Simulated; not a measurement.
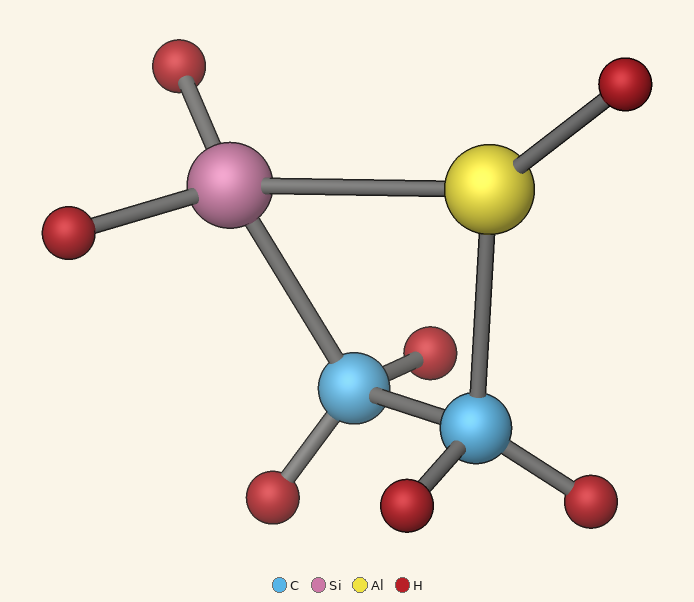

Starting geometry of the run.

Input file:

```yaml
crystal:
  periodic: [false, false, false]
  atoms:
    - {symbol: C, position_ang: [-1.047340, 0.613770, -0.284484]}
    - {symbol: C, position_ang: [0.451382, 0.571916, -0.694336]}
    - {symbol: Si, position_ang: [1.267946, -0.591158, 0.597129]}
    - {symbol: Al, position_ang: [-1.093179, -1.140494, 0.629880]}
    - {symbol: H, position_ang: [-1.725099, 0.861424, -1.105085]}
    - {symbol: H, position_ang: [-1.199745, 1.384937, 0.483142]}
    - {symbol: H, position_ang: [0.557552, 0.090327, -1.672767]}
    - {symbol: H, position_ang: [0.910595, 1.561476, -0.777913]}
    - {symbol: H, position_ang: [2.428682, -1.386324, 0.101547]}
    - {symbol: H, position_ang: [1.741916, 0.185682, 1.782809]}
    - {symbol: H, position_ang: [-2.227511, -2.208455, 0.960877]}
basis:
  gaussian: {orbitals: "6-31G*"}
hamiltonian: {xc: {name: r2SCAN}, dispersion: d3bj}
md: {timestep: 1 fs, n_steps: 30, ensemble: nve, temperature: 300, initial_velocities: maxwell_boltzmann, seed: 145}
```

It was started with:

```sh
dft run in.yaml --threads 2 --pin off --events-out ev --progress --plain --max-ram 4352MiB
```

Output (its end):

```
mean field -16657.55123436 eV, -612.1537169691 hartree, gradient 3.1e-5 eV, S^2 0.000000; 1 other end points of the search recorded, 0 dependent functions left out
the calculation of the forces begins
reference -16657.55124808 eV, -612.1537174731 hartree; 23, 23 occupied and 59, 59 virtual orbitals, 1052 factors
md step    30: t =    30.00 fs  T =   127.9 K  F+E_penalty+E_count = -16657.61848697 eV  E_kin = 0.148831 eV  conserved = -16657.46965551 eV  (29 SCF iters)
Total energy: -16657.61850068 eV, -612.1561889607 hartree
Atom 0 at    -0.975841     0.636244    -0.238345 Å, force    -1.745631    -0.010185     0.596567 eV/Å
Atom 1 at     0.441778     0.554860    -0.761226 Å, force     0.892468    -0.212487     0.183943 eV/Å
Atom 2 at     1.314735    -0.566866     0.599363 Å, force    -1.083723    -0.261828    -0.555581 eV/Å
Atom 3 at    -1.162729    -1.180035     0.628371 Å, force     1.314633     0.725377    -0.216736 eV/Å
Atom 4 at    -1.728212     0.907001    -0.998909 Å, force     0.125527     0.081331     0.042326 eV/Å
Atom 5 at    -1.118234     1.381928     0.587082 Å, force     0.315885    -0.283849    -0.445347 eV/Å
Atom 6 at     0.430776     0.044580    -1.761215 Å, force     0.339648     0.460750     0.684098 eV/Å
Atom 7 at     0.923255     1.548013    -0.809834 Å, force    -0.023851    -0.197513    -0.437028 eV/Å
Atom 8 at     2.615497    -1.169485     0.190772 Å, force     0.095493    -0.121838     0.092394 eV/Å
Atom 9 at     1.533402     0.240143     1.838836 Å, force     0.127168     0.164157    -0.036578 eV/Å
Atom 10 at    -2.349603    -2.146110     0.951295 Å, force    -0.357615    -0.343915     0.091942 eV/Å
Dipole moment:    -0.217526     0.013171    -0.064657 e Å
```

The calculation finished and met its thresholds.

Cost: the calculation behind this (11 atoms in its input) took 56 s of wall time on 2 threads of AMD EPYC 9R14. The host was shared, so the time is rough. The program was a development build.
